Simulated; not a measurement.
# Gap against strain: armchair MoS2 nanoribbon (N = 8, bare edges)

Set-up. Plane waves with PAW datasets, PBE, Fermi-Dirac smearing of 0.05 eV, no spin-orbit coupling. The period is scaled from its relaxed value of 5.471 Å and the atoms relax, within the symmetry of the start, at each strain ε (in %); gaps, in eV, are read on a band path.

| period (Å) | energy (eV a cell) | place of the conduction minimum (Γ = 0, Z = 1) | ε | gap |
| --- | --- | --- | --- | --- |
| 5.252 | +0.345 | 0.00 | −4 | 0.475 |
| 5.362 | +0.085 | 0.00 | −2 | 0.506 |
| 5.471 | 0.000 | 0.00 | 0 | 0.5297 |
| 5.690 | +0.307 | 0.00 | 4 | 0.564 |
| 5.799 | +0.668 | 0.00 | 6 | 0.488 |

One run is withheld: period (Å) = 5.580, with ε = 2. Fit a straight line gap = a + b × ε to the 5 rows shown and predict it.

**Fit.** The means are 0.8 for ε and 0.5125 for gap. The sum of products of deviations is 0.2218 and the sum of squares in ε is 68.8, so b = 0.2218 / 68.8 = 0.003224 and a = 0.5125 − (0.003224) × 0.8 = 0.51. The residuals' standard deviation, with 3 degrees of freedom, is σ = 0.038.

**Prediction.** gap = 0.51 + (0.003224) × 2 = 0.5164. The run gave 0.551, so the prediction less the run is −0.035. The standard error of a prediction there, σ√(1 + 1/5 + (2 − 0.8)²/68.8), is 0.042, and the miss is 0.83 times that, for a point between the fitted rows. With so few rows σ is itself uncertain. The slope is only 0.7 times its own standard error, so the line says little more than the mean does.

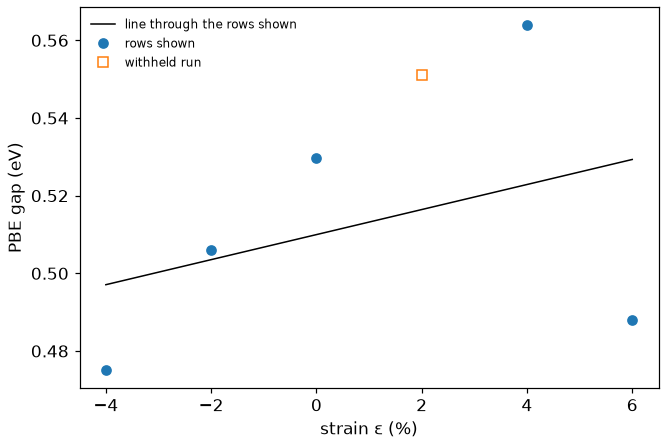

The fitted line, the rows shown and the withheld run.

The gap does not move one way: it turns somewhere between ε = 2 and 6 %, and the true extreme can lie between the rows, beyond the values shown.

**Limits.** Kohn-Sham gaps of a wire among periodic images, which in a check on one flat ribbon (7 Å apart) lowered the gap by 0.2 eV and flattened the slope; the slope b × 100 is a mean deformation potential of the gap, in eV per unit strain. Between neighbouring runs it lies between −3.8 and 1.6 eV, so a bend, a kink or scatter between runs makes one line a rough account. The unstrained row comes from a denser mesh than the others, which shifts its energy a little. Series of this kind are told only where this holds: a gap at every strain (compound wires with polar facets were set aside first). 88 of 101 did.

Measured cost of this study's runs, whether or not they are used above (MoS2, 24 atoms, cutoff 420 eV), all on 4 threads of Arm Neoverse V1, shared host:

| run | level | k-mesh | runs | wall time |
| --- | --- | --- | --- | --- |
| cell relaxation | PBE, spin-polarised | 1×1×15 | 1 | 13 min |
| SCF, bands and DOS | PBE | 1×1×15 | 1 | 6.3 min |
| relaxation of atoms and bands | PBE, spin-polarised | 1×1×12 | 2 | 18 min each |
| relaxation of atoms and bands | PBE, spin-polarised | 1×1×11 | 3 | 18 to 20 min each |
